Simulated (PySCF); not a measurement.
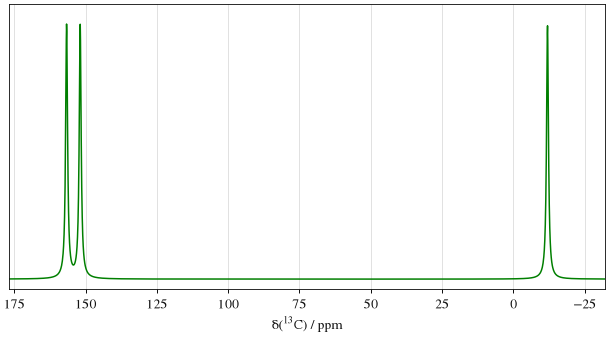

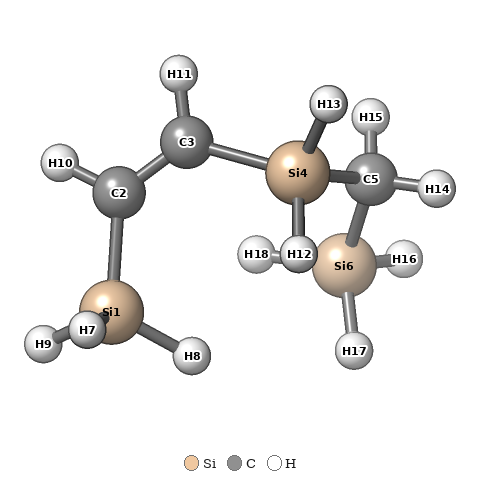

Spectrum and numbered structure of C₃H₁₂Si₃, SMILES [SiH3]/C=C\[SiH2]C[SiH3]. GIAO shifts, PBE0/pcSseg-1, PySCF 2.14.0, at a GFN2-xTB geometry (no frequency check), against TMS for ¹³C computed at the same level. Gas phase, fully decoupled, line heights follow the number of nuclei, widths are arbitrary (no quadrupolar broadening); values of one conformer, averaged over methyl-type rotors and exact or near symmetry; other conformers aren't averaged in.

> Which atoms give which ¹³C line?

```tsv
δ (ppm)	nuclei	atoms
156.6	1	C3
151.9	1	C2
−12.0	1	C5
```

Note: the tight-binding geometry is rougher than a DFT one and adds to the error.

Cost: the PBE0/pcSseg-1 NMR shielding run behind this (18 atoms in its input) took 27 s (wall time) on one thread of Arm Neoverse V1, with a peak memory of 0.83 GiB. The host was shared with other jobs.
